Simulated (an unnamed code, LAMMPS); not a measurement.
# Which site? N in place of O in amorphous ZrO2 at 4.89 g/cm^3 (84 atoms), part 3 of 3

Aim: make N in place of O at several sites of amorphous ZrO2 at 4.89 g/cm^3 (84 atoms), relax each, and compare their energies.

unnamed code; Kohn-Sham DFT, PBE, PAW (set soft_2), plane waves.

The cell: 28 Zr and 56 O. The quench rate of 50 K/ps is orders of magnitude faster than experiment. The starting topology of bonds comes from the classical model. Sampling is at Γ alone, for a cell whose shortest periodic width is 11 Å.

So far. Step 7 (N on a site of O, site O46): The relaxation converged after 9 steps, 0.123 eV below its start, with a largest force component of 0.044 eV/Å.

### 8. N on a site of O, site O31

The site has 3 bonded neighbours (Zr3) at 2.12 Å on average. 

Contents of input.yaml:

```yaml
crystal:
  lattice:
    - [10.5436, 0.0, 0.0]
    - [0.0, 10.5436, 0.0]
    - [0.0, 0.0, 10.5436]
  atoms:
    [... atom lines 1 to 27 left out ...]
    - { symbol: Zr, position: [0.35256, 0.86628, 0.33592] }
    - { symbol: O, position: [0.36373, 0.7143, 0.50298] }
    - { symbol: O, position: [0.28718, 0.7871, 0.02695] }
    - { symbol: "N", position: [0.58214, 0.83232, 0.76283], spin: 0.6 }
    - { symbol: O, position: [0.03077, 0.41697, 0.48105] }
    - { symbol: O, position: [0.53887, 0.96905, 0.97085] }
    - { symbol: O, position: [0.26877, 0.35241, 0.89135] }
    [... atom lines 35 to 84 left out ...]
magnetization:
  spin_polarized: true
kpoints:
  mp_grid: { grid: [1, 1, 1] }
hamiltonian:
  xc: pbe
scf:
  occupations: { method: fermi_dirac, width: 0.025 }
  lower_state_search: "off"
output:
  forces: true
  eigenvalues: true
relax:
  f_tol: 0.05
  max_steps: 90
```

Command:

```sh
$ dft run input.yaml --threads 4 --pin off --max-ram 8192MiB --backend cpu --events-out ev --progress --plain --runs-dir out
```

Numbers of over 12 decimals in the logs are rounded to 6 here.

Log:

```text
[...]
Crystal: 84 atoms, lattice volume = 1172.106 Å³
Basis set: ecut = 420 eV, 22983 PW (Γ), exchange–correlation on 144×144×144 points (8 copies of the dense FFT grid, shifted against one another)
Bands: 421, of which v1, the nominal top of the filled ones, is band 336 counted from 1 (335 counted from 0)
Symmetry: 1 space group operations
[...]
k-points: 1
[...]
Starting moments: Σ|m| = 2.4 μB on 4 of 84 sites
[...]
SCF iter   1: F=—  HF=-148884.315856 eV  |F-HF|=—  |Δ(HF+E_count)|=         —  Δρ=3.38e-2 (↑2.84e-2 ↓3.38e-2)  dr2=6.71e1  dr2_m=5.15e-1  M=0.007 μB ∫|m|=0.414 μB  β_m=0.30  ethr=3.10e-3  ⟨swp⟩=5.0  Hψ=3076  notcnv=0  defer=88
[...]
SCF iter   4: F=—  HF=-148872.156233 eV  |F-HF|=—  |Δ(HF+E_count)|=    1.32e0  Δρ=9.85e-3 (↑7.37e-3 ↓9.85e-3)  dr2=3.84e0  dr2_m=1.45e-1  M=0.998 μB ∫|m|=1.056 μB  β_m=0.30  ethr=1.58e-3  ⟨swp⟩=2.0  Hψ=1322  notcnv=0  defer=155
[...]
SCF iter   8: F=—  HF=-148871.987661 eV  |F-HF|=—  |Δ(HF+E_count)|=   4.73e-2  Δρ=1.71e-3 (↑1.71e-3 ↓1.45e-3)  dr2=1.31e-2  dr2_m=2.40e-2  M=1.000 μB ∫|m|=1.081 μB  β_m=0.30  ethr=5.36e-6  ⟨swp⟩=2.0  Hψ=1216  notcnv=0  defer=160
[...]
SCF iter  13: F=-148872.026258 eV  HF=-148872.026244 eV  |F-HF|=1.44e-5  |Δ(HF+E_count)|=   5.80e-5  Δρ=2.63e-5 (↑2.09e-5 ↓2.63e-5)  dr2=3.72e-5  dr2_m=6.24e-7  M=1.000 μB ∫|m|=1.141 μB  ethr=9.31e-9  ⟨swp⟩=11.0  Hψ=4135  notcnv=0
SCF 1 converged in 13 iterations: F = -148872.026258 eV  dr2 = 3.72e-5
[...]
relax step   1: F+E_penalty+E_count = -148872.02625836 eV  Δ(F+E_penalty+E_count) = +0.000e0 eV  max|allowed force component| = 5.390e-1 eV/Å  Δτ_max = 0.0000 Å  (13 SCF iters, dr2 threshold 6.25e-5 eV, accepted)
[... from here on, the SCF cycles and remarks between the steps are left out ...]
relax step   2: F+E_penalty+E_count = -148872.10413275 eV  Δ(F+E_penalty+E_count) = -7.787e-2 eV  max|allowed force component| = 2.468e-1 eV/Å  Δτ_max = 0.0862 Å  (8 SCF iters, dr2 threshold 1.82e-5 eV, accepted)
relax step   3: F+E_penalty+E_count = -148872.13152529 eV  Δ(F+E_penalty+E_count) = -2.739e-2 eV  max|allowed force component| = 1.243e-1 eV/Å  Δτ_max = 0.0232 Å  (8 SCF iters, dr2 threshold 3.81e-6 eV, accepted)
relax step   4: F+E_penalty+E_count = -148872.11545216 eV  Δ(F+E_penalty+E_count) = +1.607e-2 eV  max|allowed force component| = 3.758e-1 eV/Å  Δτ_max = 0.2000 Å  (9 SCF iters, dr2 threshold 3.24e-6 eV, rejected (line search))
relax step   5: F+E_penalty+E_count = -148872.16172095 eV  Δ(F+E_penalty+E_count) = -3.020e-2 eV  max|allowed force component| = 4.583e-2 eV/Å  Δτ_max = 0.0978 Å  (10 SCF iters, accepted)
relax step   6: F+E_penalty+E_count = -148872.17012032 eV  Δ(F+E_penalty+E_count) = -8.399e-3 eV  max|allowed force component| = 6.915e-2 eV/Å  Δτ_max = 0.0620 Å  (10 SCF iters, accepted)
relax step   7: F+E_penalty+E_count = -148872.14578523 eV  Δ(F+E_penalty+E_count) = +2.434e-2 eV  max|allowed force component| = 4.161e-1 eV/Å  Δτ_max = 0.1500 Å  (11 SCF iters, rejected (line search))
relax step   8: F+E_penalty+E_count = -148872.18438378 eV  Δ(F+E_penalty+E_count) = -1.426e-2 eV  max|allowed force component| = 9.206e-2 eV/Å  Δτ_max = 0.0748 Å  (10 SCF iters, accepted)
relax step   9: F+E_penalty+E_count = -148872.19396055 eV  Δ(F+E_penalty+E_count) = -9.577e-3 eV  max|allowed force component| = 1.022e-1 eV/Å  Δτ_max = 0.0750 Å  (8 SCF iters, dr2 threshold 8.47e-6 eV, accepted)
relax step  10: F+E_penalty+E_count = -148872.21943111 eV  Δ(F+E_penalty+E_count) = -2.547e-2 eV  max|allowed force component| = 1.436e-1 eV/Å  Δτ_max = 0.1094 Å  (8 SCF iters, dr2 threshold 1.04e-5 eV, accepted)
relax step  11: F+E_penalty+E_count = -148872.23500711 eV  Δ(F+E_penalty+E_count) = -1.558e-2 eV  max|allowed force component| = 3.566e-1 eV/Å  Δτ_max = 0.1651 Å  (8 SCF iters, dr2 threshold 2.06e-5 eV, accepted)
relax step  12: F+E_penalty+E_count = -148872.28449138 eV  Δ(F+E_penalty+E_count) = -4.948e-2 eV  max|allowed force component| = 3.775e-1 eV/Å  Δτ_max = 0.0597 Å  (6 SCF iters, dr2 threshold 1.00e-4 eV, accepted)
relax step  13: F+E_penalty+E_count = -148872.34459145 eV  Δ(F+E_penalty+E_count) = -6.010e-2 eV  max|allowed force component| = 2.897e-1 eV/Å  Δτ_max = 0.0628 Å  (6 SCF iters, dr2 threshold 1.00e-4 eV, accepted)
relax step  14: F+E_penalty+E_count = -148872.38309947 eV  Δ(F+E_penalty+E_count) = -3.851e-2 eV  max|allowed force component| = 1.728e-1 eV/Å  Δτ_max = 0.0467 Å  (6 SCF iters, dr2 threshold 4.94e-5 eV, accepted)
relax step  15: F+E_penalty+E_count = -148872.41337745 eV  Δ(F+E_penalty+E_count) = -3.028e-2 eV  max|allowed force component| = 1.268e-1 eV/Å  Δτ_max = 0.0579 Å  (7 SCF iters, dr2 threshold 1.06e-5 eV, accepted)
relax step  16: F+E_penalty+E_count = -148872.44087830 eV  Δ(F+E_penalty+E_count) = -2.750e-2 eV  max|allowed force component| = 2.197e-1 eV/Å  Δτ_max = 0.2000 Å  (9 SCF iters, dr2 threshold 5.72e-6 eV, accepted)
relax step  17: F+E_penalty+E_count = -148872.45864627 eV  Δ(F+E_penalty+E_count) = -1.777e-2 eV  max|allowed force component| = 9.275e-2 eV/Å  Δτ_max = 0.0413 Å  (7 SCF iters, dr2 threshold 2.60e-5 eV, accepted)
relax step  18: F+E_penalty+E_count = -148872.45186424 eV  Δ(F+E_penalty+E_count) = +6.782e-3 eV  max|allowed force component| = 2.210e-1 eV/Å  Δτ_max = 0.0919 Å  (10 SCF iters, rejected (line search))
relax step  19: F+E_penalty+E_count = -148872.46661976 eV  Δ(F+E_penalty+E_count) = -7.973e-3 eV  max|allowed force component| = 5.339e-2 eV/Å  Δτ_max = 0.0449 Å  (9 SCF iters, accepted)
relax step  20: F+E_penalty+E_count = -148872.46910269 eV  Δ(F+E_penalty+E_count) = -2.483e-3 eV  max|allowed force component| = 5.159e-2 eV/Å  Δτ_max = 0.0334 Å  (9 SCF iters, accepted)
relax step  21: F+E_penalty+E_count = -148872.46993891 eV  Δ(F+E_penalty+E_count) = -8.362e-4 eV  max|allowed force component| = 2.349e-2 eV/Å  Δτ_max = 0.0085 Å  (7 SCF iters, accepted)
SCF converged after 7 iterations
Magnetization: 1.0000 μB (336.0000 up, 335.0000 down)
Absolute magnetization: 1.1350 μB (∫|ρ↑−ρ↓|, with the PAW one-centre terms)
[...]
Per-site moments (μB) at R_I (Å): [(-1.1880086982249504e-5, 0.840806), (0.00014704, 0.796388), (1.868146916360705e-5, 0.802330), (0.00114608, 0.859586), (0.00260479, 0.825514), [...]
Free energy (F): -148872.469939 eV
[...]
Internal energy: -148872.469939 eV  (E = F + TS)
E sigma→0 (E₀):  -148872.469939 eV
Fermi energy:    8.859984 eV
[...]
Σ components = -148872.469939   (vs F -148872.469939, Δ=0.00e0)
--- Forces (eV/Å), atoms counted from 1 ---
  atom   1  Zr     0.00115963    -0.00569333     0.00252081
  atom   2  Zr     0.00237406    -0.00096351     0.00603627
  atom   3  Zr    -0.00956362    -0.01015223    -0.00713396
  atom   4  Zr     0.01065202    -0.00622651     0.01627936
[...]
atom  84  O     -0.00164647    -0.01052448     0.00069316
  max |Σ_I F_I| component: 1.38e-4 eV/Å
--- Band table (eV) ---
[...]
--- Relaxed structure (21 steps of the walk, 18 accepted, 0 SCFs on fresh bases) ---
  F+E_penalty+E_count = -148872.46993891 eV   max|allowed force component| = 2.349e-2 eV/Å
  atoms:
    - { symbol: Zr, position: [0.668744, 0.275584, 0.327180] }
    - { symbol: Zr, position: [0.977587, 0.689927, 0.910558] }
    - { symbol: Zr, position: [0.028178, 0.078334, 0.404580] }
    - { symbol: Zr, position: [0.731074, 0.887264, 0.321214] }
[...]
- { symbol: O, position: [0.593381, 0.570433, 0.552268] }
```

It took 8.3 min on 4 threads of AMD EPYC 7B13 (Zen 3), shared host; peak memory 2.8 GiB; 32 min of CPU time.

The relaxation converged after 21 steps, 0.444 eV below its start, with a largest force component of 0.023 eV/Å.

### 9. N on a site of O, site O37

The site has 3 bonded neighbours (Zr3) at 2.13 Å on average. 

Input and log are left out; they have the form of those shown for this kind of step.

Run time: 6.2 min. Hardware: 4 threads of AMD EPYC 7B13 (Zen 3), shared host; peak memory 2.8 GiB; 24 min of CPU time.

The relaxation converged after 16 steps, 0.133 eV below its start, with a largest force component of 0.037 eV/Å.

Local excerpt of 10 atoms (numbers count through the whole input) about the N atom, after relaxation; x, y, z are measured from there.

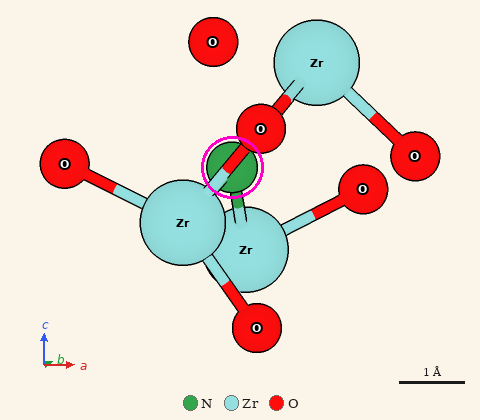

The atoms of the table, within 3.0 Å (arrows a, b, c point along x, y, z); some may hide others; the central atom is ringed.

```
atom      x      y      z  distance (Å)  bonds  moment (μB)
 N37   0.00   0.00   0.00          0.00      3         0.59
Zr14   0.00   1.63  -1.35          2.12      5         0.00
Zr27  -0.47  -1.94  -0.80          2.15      6         0.00
Zr23   1.40  -0.68   1.69          2.30      6         0.00
 O50   0.82  -2.56   0.73          2.79      3         0.01
 O76  -0.64   2.04   1.86          2.83      2         0.05
 O45  -2.38  -1.72   0.06          2.94      3         0.02
 O29   0.67  -1.53  -2.43          2.94      3         0.05
 O31   2.94  -0.42   0.27          2.98      3         0.02
 O44   1.70   2.50  -0.40          3.05      3         0.01
```

The column of bonds counts only the pairs O-Zr within 2.98 Å, Zr-N within 2.88 Å; other neighbours, such as metal atoms beside each other in a compound, aren't counted, and periodic images can show an atom twice.

The largest move is 0.24 Å, by O35.

### 10. N on a site of O, site O45

The site has 3 bonded neighbours (Zr3) at 2.10 Å on average. 

Input and log are left out; they have the form of those shown for this kind of step.

The job ended after 2.4 min (4 threads of AMD EPYC 7B13 (Zen 3), shared host; peak memory 2.8 GiB; 9.5 min of CPU time).

The relaxation converged after 6 steps, 0.125 eV below its start, with a largest force component of 0.040 eV/Å.

### 11. N on a site of O, site O68

The site has 3 bonded neighbours (Zr3) at 2.17 Å on average. 

Input and log are left out; they have the form of those shown for this kind of step.

Wall time 4.7 min (4 threads of AMD EPYC 7B13 (Zen 3), shared host); peak memory 2.8 GiB; 18 min of CPU time.

The relaxation converged after 12 steps, 0.156 eV below its start, with a largest force component of 0.044 eV/Å.

A closer look about the N atom, after relaxation: 11 atoms, nearest first, numbered in the order of the input, with positions taken from that point.

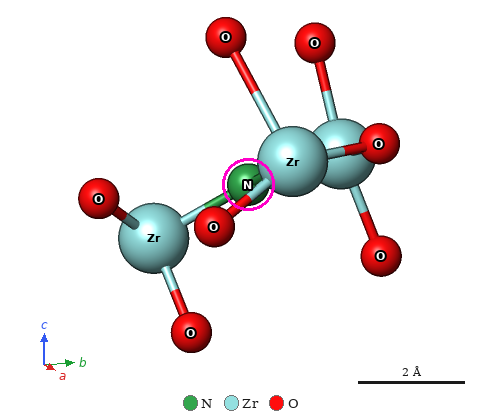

The atoms of the table, within 3.2 Å (arrows a, b, c point along x, y, z); some may hide others; the central atom is ringed.

```
atom      x      y      z  distance (Å)  bonds  moment (μB)
 N68   0.00   0.00   0.00          0.00      3         0.61
 Zr7  -0.87  -1.63  -1.10          2.15      5         0.00
 Zr4  -0.73   2.02   0.39          2.18      6         0.00
Zr24   2.18   0.29   0.77          2.33      6         0.00
 O67   1.36   2.21   0.91          2.75      3         0.01
 O51   0.18  -2.98  -0.12          2.99      3         0.01
 O73   0.36  -1.22  -2.74          3.01      3         0.02
 O35   0.57  -0.59   2.94          3.05      3         0.02
 O81   2.76  -1.40  -0.32          3.11      3         0.00
 O49  -0.42   2.72  -1.55          3.16      4         0.06
 O80  -1.30   1.66   2.45          3.23      3         0.01
```

The column of bonds counts only the pairs O-Zr within 2.93 Å, Zr-N within 2.88 Å; other neighbours, such as metal atoms beside each other in a compound, aren't counted, and periodic images can show an atom twice.

The largest move is 0.17 Å, by Zr5.

### 12. N on a site of O, site O79

The site has 3 bonded neighbours (Zr3) at 2.11 Å on average. 

Input and log are left out; they have the form of those shown for this kind of step.

Elapsed: 4.5 min, on 4 threads of AMD EPYC 7B13 (Zen 3), shared host; peak memory 2.8 GiB.

The relaxation converged after 11 steps, 0.187 eV below its start, with a largest force component of 0.020 eV/Å.

### 13. N on a site of O, site O29

The site has 3 bonded neighbours (Zr3) at 2.18 Å on average. 

Input and log are left out; they have the form of those shown for this kind of step.

It took 2.4 min on 4 threads of AMD EPYC 7B13 (Zen 3), shared host; peak memory 2.8 GiB.

The relaxation converged after 6 steps, 0.150 eV below its start, with a largest force component of 0.038 eV/Å.

The surroundings of the N atom, after relaxation, nearest first, numbered as they follow in the input and with coordinates relative to it.

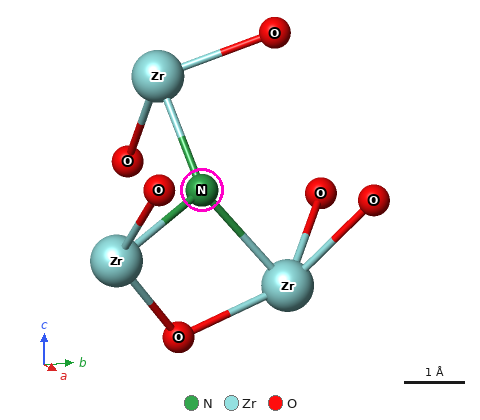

The atoms of the table, within 3.2 Å (arrows a, b, c point along x, y, z); some may hide others; the central atom is ringed.

| atom | x | y | z | distance (Å) | bonds | moment (μB) |
| --- | --- | --- | --- | --- | --- | --- |
| N29 | 0.00 | 0.00 | 0.00 | 0.00 | 3 | 0.60 |
| Zr27 | -1.15 | -0.40 | 1.76 | 2.13 | 6 | 0.00 |
| Zr6 | 0.88 | -1.78 | -0.95 | 2.20 | 6 | -0.01 |
| Zr28 | -0.10 | 1.53 | -1.72 | 2.30 | 7 | 0.00 |
| O83 | 0.14 | -0.46 | -2.44 | 2.49 | 3 | 0.09 |
| O69 | -2.77 | -0.41 | 0.03 | 2.80 | 3 | 0.03 |
| O38 | 0.83 | 2.74 | -0.18 | 2.87 | 3 | 0.01 |
| O84 | 2.42 | -1.52 | 0.50 | 2.90 | 3 | 0.02 |
| O37 | -0.63 | 1.48 | 2.48 | 2.95 | 3 | 0.02 |
| O74 | -1.76 | 2.65 | -0.50 | 3.22 | 3 | 0.00 |

The column of bonds counts only the pairs O-Zr within 2.82 Å, Zr-N within 2.88 Å; other neighbours, such as metal atoms beside each other in a compound, aren't counted, and periodic images can show an atom twice.

The largest move is 0.09 Å, by N29.

### 14. The sites compared

All these cells hold the same atoms, so their energies can be compared with no chemical potential.

```csv
site,neighbours,mean distance (Å),atoms within 6 Å,energy over the best site (eV),before relaxation (eV),gain on relaxing (eV),moment (μB)
O49,Zr4,2.37,65,0.00,0.03,0.30,1.0
O31,Zr3,2.12,65,0.07,0.25,0.44,1.0
O29,Zr3,2.18,68,0.11,0.00,0.15,1.0
O63,Zr2,2.01,69,0.14,0.28,0.41,1.0
O46,Zr3,2.16,67,0.23,0.09,0.12,1.0
O37,Zr3,2.13,67,0.26,0.13,0.13,1.0
O79,Zr3,2.11,70,0.29,0.22,0.19,1.0
O68,Zr3,2.17,67,0.31,0.20,0.16,1.0
O45,Zr3,2.10,67,0.34,0.20,0.13,1.0
```

Neighbours are those of the relaxed host within 2.93 Å (O-Zr); other pairs aren't counted.

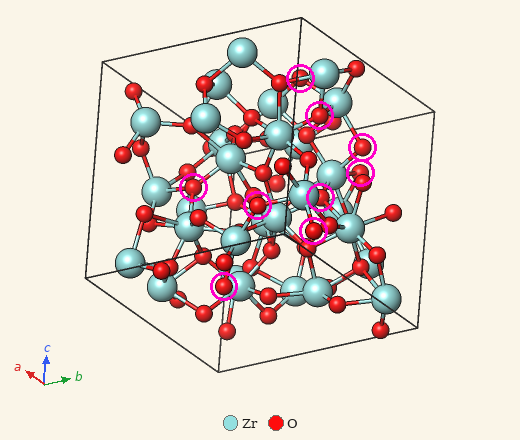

The relaxed cell with the tried sites ringed. Some periodic images of atoms are drawn too.

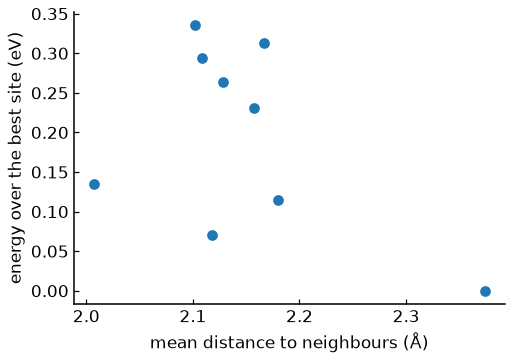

Site energy against the site's surroundings.

### 15. Outcome

The cheapest site is O49 (4 neighbours, Zr4); the dearest, O45 (3 neighbours, Zr3), costs 0.34 eV more. By coordination the energies over the best site are 0.14 eV with 2 neighbours, 0.07 to 0.34 eV with 3 neighbours and 0.00 eV with 4 neighbours. Relaxation changes the order: the best site before relaxing was O29.

Caveats: Defects are neutral and interact with their images. The reference ran with fermi-dirac smearing of 0.025 eV, but 9 of the 9 defect cells with fermi-dirac smearing of 0.025 eV, spin polarised. In a disordered cell the relaxation can also rearrange atoms far from the site. In the spin-polarised runs the search for a state of lower energy was switched off. Only 9 of the 56 O sites were tried; unless symmetry makes the others alike to these, a cheaper one may exist. A local or semilocal functional tends to spread out the unpaired spin of such defects. The pressure of -3.3 GPa means that a free cell would contract at this level.

The DFT runs together took 47 min of wall time.

[Logs are printed without paths, hosts, clocks, repeated set-up lines and the standing remarks that a program may print on its own settings, such as how far it seeks lower states.]

[Hosts, paths, dates, database ids (printed as entryN), source tags and the programs' standing remarks are cut or masked in the printed files.]
